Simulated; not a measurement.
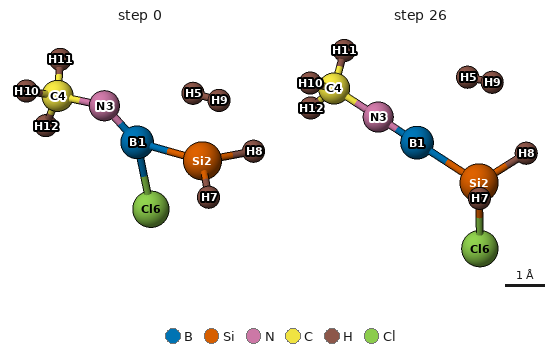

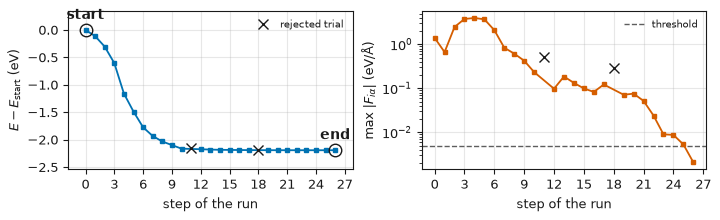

First and last geometry of a relaxation of CH7BClNSi (started from a transition state, displaced along its imaginary mode), with the history of the run. Style: ball-and-stick. Shown at a tilt.

Level of theory: RKS PBE0-D4/def2-TZVP.

Input file:
```yaml
crystal:
  periodic: [false, false, false]
  atoms:
    - {symbol: B, position_ang: [-0.216429, 0.296964, 0.283367]}
    - {symbol: Si, position_ang: [1.424403, 0.177506, 1.347376]}
    - {symbol: N, position_ang: [-0.686876, -0.179536, -0.805241]}
    - {symbol: C, position_ang: [-1.929478, -0.031839, -1.487174]}
    - {symbol: H, position_ang: [2.066870, -1.071524, -0.147851]}
    - {symbol: Cl, position_ang: [-0.705236, 1.508140, 1.798359]}
    - {symbol: H, position_ang: [2.520338, 1.172420, 1.349689]}
    - {symbol: H, position_ang: [1.604661, -0.718459, 2.505329]}
    - {symbol: H, position_ang: [2.734765, -1.121435, 0.266083]}
    - {symbol: H, position_ang: [-1.748468, 0.336844, -2.497603]}
    - {symbol: H, position_ang: [-2.410404, -1.009836, -1.607443]}
    - {symbol: H, position_ang: [-2.654247, 0.640654, -1.004790]}
basis:
  gaussian: {orbitals: def2-TZVP}
hamiltonian: {xc: pbe0, dispersion: d4}
relax: {f_tol: 0.005, max_steps: 200}
```

Launched with:
```bash
dft run in.yaml --threads 8 --pin off --events-out ev --progress --plain --max-ram 19148MiB
```

Read the history and describe the run.

It converged. The atom that moves furthest after the best rigid fit is Cl6 (1.64 Å). Largest moves by element: Cl 1.64 Å, Si 0.73 Å, H 0.61 Å, N 0.46 Å, C 0.22 Å, B 0.02 Å. Some distances before and after: B1–Cl6 2.000 → 3.286 Å, Si2–H9 2.139 → 3.319 Å, Si2–H5 2.051 → 3.220 Å, Si2–Cl6 2.551 → 2.060 Å. New bonds form, among them: Si2–Cl6 (2.55 → 2.06 Å). Bonds break, among them: B1–Cl6 (2.00 → 3.29 Å). Among the angles between lasting bonds that change: B1–N3–C4 133.6° → 179.5°, Si2–B1–N3 138.4° → 179.4°, B1–Si2–H7 125.4° → 111.0°. Over 24 accepted moves (26 points after the start) the energy falls by 2.191 eV. The largest force component goes from 1.4 to 0.0021 eV/Å. The line search rejected the trial steps at points 11, 18 of the run, counted from 0.

Timing: the PBE0-D4/def2-TZVP run behind this (12 atoms in its input) took 59 s (wall time) on 8 threads of Arm Neoverse V1. The host was shared, and the program was a development build.
